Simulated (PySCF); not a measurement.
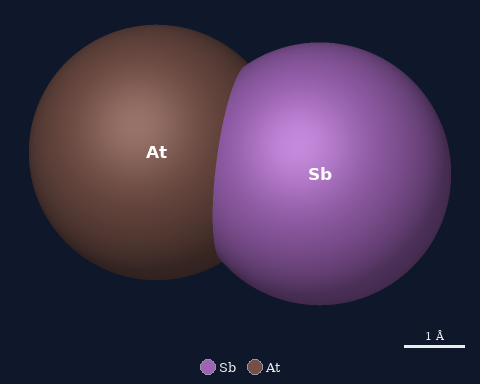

A diatomic species, drawn at its SCS-MP2/def2-SVP (UHF) bond length. The species is neutral and a spin triplet. Singly occupied orbitals: π↑↑. Program: PySCF 2.14.0; Sb def2-SVP with ECP28, At def2-SVP with ECP60; scalar-relativistic core potentials.

Give the equilibrium distance, the harmonic wavenumber and the dissociation energy to ground-configuration atoms with HF/def2-SVP (UHF); LC-wPBE/def2-SVP (UKS); PBE/def2-SVP (UKS); SCS-MP2/def2-SVP (UHF).

The species is SbAt.

```json
{"level": "HF/def2-SVP (UHF)", "r_e (Å)": "2.839", "ω_e (cm⁻¹)": "170", "D_e (eV)": "0.75"}
{"level": "LC-wPBE/def2-SVP (UKS)", "r_e (Å)": "2.765", "ω_e (cm⁻¹)": "190", "D_e (eV)": "1.79"}
{"level": "PBE/def2-SVP (UKS)", "r_e (Å)": "2.815", "ω_e (cm⁻¹)": "175", "D_e (eV)": "2.35"}
{"level": "SCS-MP2/def2-SVP (UHF)", "r_e (Å)": "2.837", "ω_e (cm⁻¹)": "179", "D_e (eV)": "1.53"}
```
